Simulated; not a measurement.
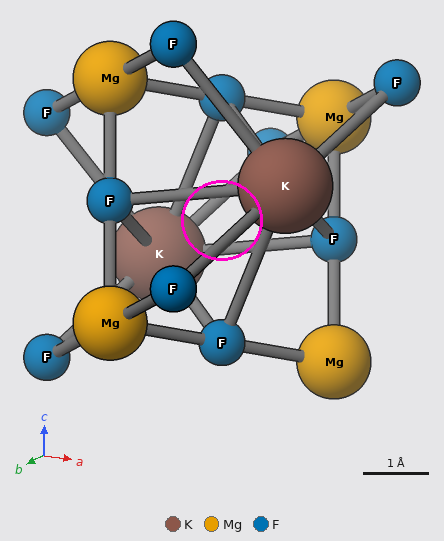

Perfect KMgF3. Style: ball-and-stick. Shown: the atoms within 3.8 Å of one point, from a free direction.

All numbers below come from an electronic-structure code, DFT, PBEsol, PAW, plane waves. Set-up: plane-wave cutoff 420 eV; k-point mesh 1 × 1 × 1; mesh shifted by (0.25, 0.25, 0.25); collinear spin. Fermi-Dirac smearing of 0.01 eV. The axes drawn are those of the host's conventional cell.

An extra fluorine atom is put between the host's atoms (an interstitial) at the ringed place, in charge state 0. The supercell has 40 sites, and the atoms are relaxed at the host's cell.

Q: How do the neighbours respond?

A: The F atom starts at a place that has, in the undisturbed host, about 4 F at 1.99 to 2.00 Å, 2 K at 1.99 to 2.00 Å around it and ends with 1 Mg at 1.96 Å, 2 F at 1.97 to 2.08 Å. Of the host's atoms, a fluorine atom moves furthest from its site, by 0.59 Å. The F atom itself moves about 0.89 Å from where it was put, the exact value depending on how a shift of the host is counted. The cell's net moment is 1.00 μB.

The relaxed defect, seen from the same direction:

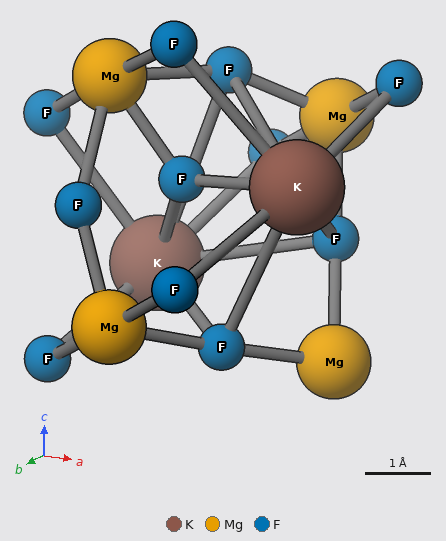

Limits of the set-up: the periodic images lie only 8.0 Å apart, so the values are limited by the cell's size.

The PBEsol relaxation behind this (41 atoms in its input) took 30 s on 8 threads of Intel Xeon 6975P-C. The command was `dft run in.yaml --threads 8 --pin off --max-ram 13300MiB --runs-dir r --events-out ev --progress --plain`. The machine was shared with other jobs. The program was a development build.
